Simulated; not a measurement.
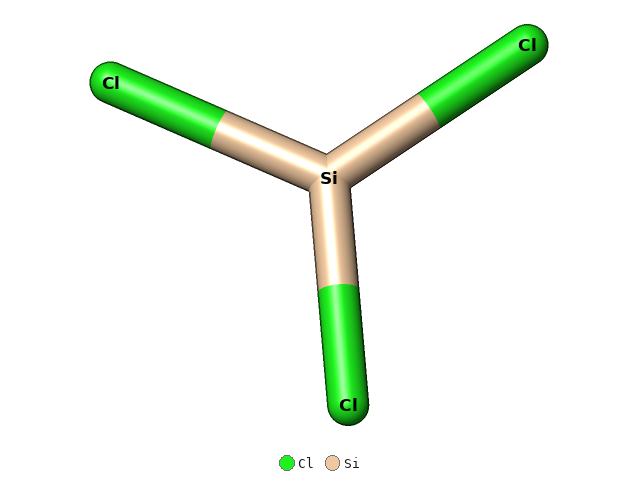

The species has charge +1 and is a spin singlet. The computed structure is the end point of a PBE0-D4/def2-TZVP optimisation. No frequency run is at hand to confirm it as a minimum. Properties computed with RKS PBE0-D4/def2-TZVPP.

Computed properties:

The species is SiCl3(+) (`Cl[Si+](Cl)Cl`).
- HOMO energy (Kohn–Sham orbital): −15.47 eV
- LUMO energy (Kohn–Sham orbital): −8.28 eV
- HOMO–LUMO gap: 7.20 eV

Cost: the PBE0-D4/def2-TZVPP run behind this (4 atoms in its input) took 3.4 s (wall time) on 2 threads of Arm Neoverse V1. The host was shared, and the program was a development build.
